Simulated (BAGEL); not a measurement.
# BSiNH6O (SMILES NBO[SiH3]): HF/def2-SVP (density fitting with qzvpp-jkfit)

What is the vertical singlet–triplet gap of BSiNH6O at HF/def2-SVP (density fitting with qzvpp-jkfit)? 

Program for the calculation: BAGEL 1.2.2.

2 further runs of the same task are left out: 2 set aside as unsound or not needed.

### 1 The system as given

BSiNH6O has 10 atoms, charge 0, and is taken as a singlet. SMILES: `NBO[SiH3]`. The coordinates come from a PBE0-D4/def2-TZVP relaxation. This is one conformer, not always the lowest.

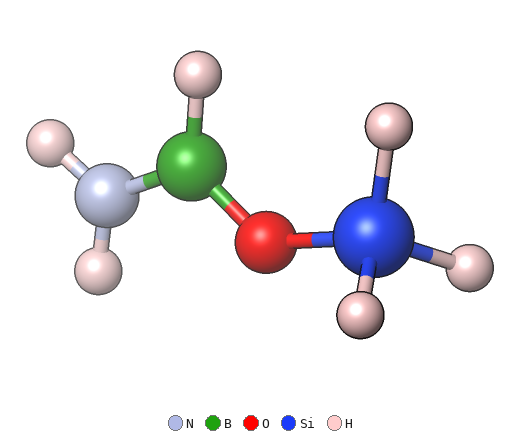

Viewed from a chosen angle; nitrogen light blue, boron green, oxygen red, silicon blue, hydrogen pink.

### 2 The energy at HF/def2-SVP (density fitting with qzvpp-jkfit)

File hf.json:

```json
{ "bagel": [

{
  "title": "molecule",
  "basis": "svp",
  "df_basis": "qzvpp-jkfit",
  "angstrom": true,
  "geometry": [
    { "atom": "N", "xyz": [   -1.386100,    1.603800,   -0.346500 ] },
    { "atom": "B", "xyz": [   -0.205000,    0.862600,   -0.300600 ] },
    { "atom": "O", "xyz": [   -0.228700,   -0.407700,    0.212700 ] },
    { "atom": "Si", "xyz": [    0.936300,   -1.545100,    0.418500 ] },
    { "atom": "H", "xyz": [   -1.425000,    2.537300,   -0.712000 ] },
    { "atom": "H", "xyz": [   -2.265800,    1.244400,   -0.015900 ] },
    { "atom": "H", "xyz": [    0.817400,    1.344200,   -0.710600 ] },
    { "atom": "H", "xyz": [    1.027100,   -1.884200,    1.861000 ] },
    { "atom": "H", "xyz": [    0.560400,   -2.761900,   -0.344400 ] },
    { "atom": "H", "xyz": [    2.252600,   -1.044600,   -0.059300 ] }
  ]
},
{
  "title": "hf"
},
{
  "title": "print",
  "file": "orbitals.molden",
  "orbitals": true
}

]}
```

Command:

```console
$ BAGEL_NUM_THREADS=1 BAGEL hf.json > hf.out
```

Log:

```text
* using 1 threads per process

  ===============================================================
  ===============================================================

  *** Geometry ***

  { "atom" : "N", "xyz" : [     -2.619349,      3.030743,     -0.654790 ] },
  { "atom" : "B", "xyz" : [     -0.387394,      1.630078,     -0.568052 ] },
  { "atom" : "O", "xyz" : [     -0.432180,     -0.770441,      0.401945 ] },
  { "atom" : "Si", "xyz" : [      1.769351,     -2.919816,      0.790850 ] },
  { "atom" : "H", "xyz" : [     -2.692860,      4.794802,     -1.345485 ] },
  { "atom" : "H", "xyz" : [     -4.281741,      2.351575,     -0.030047 ] },
  { "atom" : "H", "xyz" : [      1.544662,      2.540170,     -1.342839 ] },
  { "atom" : "H", "xyz" : [      1.940938,     -3.560622,      3.516780 ] },
  { "atom" : "H", "xyz" : [      1.059003,     -5.219235,     -0.650822 ] },
  { "atom" : "H", "xyz" : [      4.256797,     -1.974008,     -0.112061 ] },

  Number of auxiliary basis functions:      465

  Since a DF basis is specified, we compute 2- and 3-index integrals:
    o Being stored without compression. Storage requirement is 0.030 GB

  Number of basis functions:       90
  Number of electrons      :       40

    * METHOD: MOLECULE                             0.18

  *** RHF ***

  === Nuclear Repulsion ===
   154.8060623085

      * DIIS with orbital gradients will be used.

  === RHF iteration (svp) ===
      0       -446.09809311          0.02015450           0.05
      1       -446.26815736          0.01262193           0.05
      2       -446.34444012          0.00157028           0.05
      3       -446.34607196          0.00065882           0.05
      4       -446.34629393          0.00009095           0.05
      5       -446.34629907          0.00001914           0.05
      6       -446.34629936          0.00000622           0.05
      7       -446.34629939          0.00000112           0.05
      8       -446.34629939          0.00000031           0.05
      9       -446.34629939          0.00000009           0.05
     10       -446.34629939          0.00000003           0.05
     11       -446.34629939          0.00000001           0.05
    * SCF iteration converged.

    * Permanent dipole moment:
           (    0.288943,    -0.392481,     0.096138) a.u.

    * METHOD: HF                                   0.71

    * METHOD: PRINT                                0.01

  ===============================================================
```

It took 1.1 s on 1 thread of Arm Neoverse V2, shared host; peak memory 0.12 GiB.

### 3 The triplet

File job.json:

```json
{ "bagel" : [

{
  "title" : "molecule",
  "basis" : "svp",
  "df_basis" : "qzvpp-jkfit",
  "angstrom" : true,
  "geometry" : [
    { "atom" : "N", "xyz" : [      -1.386100,       1.603800,      -0.346500 ] },
    { "atom" : "B", "xyz" : [      -0.205000,       0.862600,      -0.300600 ] },
    { "atom" : "O", "xyz" : [      -0.228700,      -0.407700,       0.212700 ] },
    { "atom" : "Si", "xyz" : [       0.936300,      -1.545100,       0.418500 ] },
    { "atom" : "H", "xyz" : [      -1.425000,       2.537300,      -0.712000 ] },
    { "atom" : "H", "xyz" : [      -2.265800,       1.244400,      -0.015900 ] },
    { "atom" : "H", "xyz" : [       0.817400,       1.344200,      -0.710600 ] },
    { "atom" : "H", "xyz" : [       1.027100,      -1.884200,       1.861000 ] },
    { "atom" : "H", "xyz" : [       0.560400,      -2.761900,      -0.344400 ] },
    { "atom" : "H", "xyz" : [       2.252600,      -1.044600,      -0.059300 ] }
  ]
},

{ "title" : "uhf", "nopen" : 2 },

{ "title" : "print", "file" : "orbitals.molden", "orbitals" : true }

]}
```

Command:

```console
$ BAGEL_NUM_THREADS=1 BAGEL job.json > job.out
```

Log:

```text
* using 1 threads per process

  ===============================================================
  ===============================================================

  *** Geometry ***

  { "atom" : "N", "xyz" : [     -2.619349,      3.030743,     -0.654790 ] },
  { "atom" : "B", "xyz" : [     -0.387394,      1.630078,     -0.568052 ] },
  { "atom" : "O", "xyz" : [     -0.432180,     -0.770441,      0.401945 ] },
  { "atom" : "Si", "xyz" : [      1.769351,     -2.919816,      0.790850 ] },
  { "atom" : "H", "xyz" : [     -2.692860,      4.794802,     -1.345485 ] },
  { "atom" : "H", "xyz" : [     -4.281741,      2.351575,     -0.030047 ] },
  { "atom" : "H", "xyz" : [      1.544662,      2.540170,     -1.342839 ] },
  { "atom" : "H", "xyz" : [      1.940938,     -3.560622,      3.516780 ] },
  { "atom" : "H", "xyz" : [      1.059003,     -5.219235,     -0.650822 ] },
  { "atom" : "H", "xyz" : [      4.256797,     -1.974008,     -0.112061 ] },

  Number of auxiliary basis functions:      465

  Since a DF basis is specified, we compute 2- and 3-index integrals:
    o Being stored without compression. Storage requirement is 0.030 GB

  Number of basis functions:       90
  Number of electrons      :       40

    * METHOD: MOLECULE                             0.18

  *** Open-shell HF ***

  === Nuclear Repulsion ===
   154.8060623085

      * DIIS with orbital gradients will be used.

  === UHF iteration (svp) ===
      0       -445.51055704          0.04990714           0.10
      1       -445.27167202          0.06825515           0.10
      2       -445.24657918          0.06688431           0.10
      3       -446.05646843          0.01079317           0.10
      4       -446.09186705          0.00501378           0.10
      5       -446.10303886          0.00171567           0.10
      6       -446.10444943          0.00062823           0.10
      7       -446.10488817          0.00024104           0.10
      8       -446.10499657          0.00011190           0.10
      9       -446.10503481          0.00003127           0.10
     10       -446.10503919          0.00001010           0.10
     11       -446.10503961          0.00000307           0.10
     12       -446.10503970          0.00000160           0.10
     13       -446.10503973          0.00000072           0.10
     14       -446.10503973          0.00000026           0.10
     15       -446.10503973          0.00000009           0.10
     16       -446.10503973          0.00000004           0.10
     17       -446.10503973          0.00000002           0.10
     18       -446.10503973          0.00000001           0.10
     19       -446.10503973          0.00000001           0.10
    * SCF iteration converged.

    * S^2 (UHF) is 2.0204

    * Permanent dipole moment:
           (    1.914059,    -1.386800,     0.149334) a.u.

    * METHOD: UHF                                  2.15

    * METHOD: PRINT                                0.01

  ===============================================================
```

It took 2.5 s on 1 thread of Arm Neoverse V2, shared host; peak memory 0.12 GiB.

### 4 What came out

At HF/def2-SVP (density fitting with qzvpp-jkfit):

| quantity | value |
| --- | --- |
| singlet: total energy | -446.34630 Eh |
| singlet: dipole moment | 1.26 D |
| singlet: HOMO energy | -11.33 eV |
| singlet: LUMO energy | 4.56 eV |
| singlet: HOMO–LUMO gap | 15.89 eV |
| triplet: total energy | -446.10504 Eh |
| triplet: dipole moment | 6.02 D |
| triplet: ⟨S²⟩ | 2.020 |
| vertical energy of the triplet above the singlet | 6.565 eV |

At this shape the triplet lies 6.57 eV (633 kJ/mol) above the singlet.
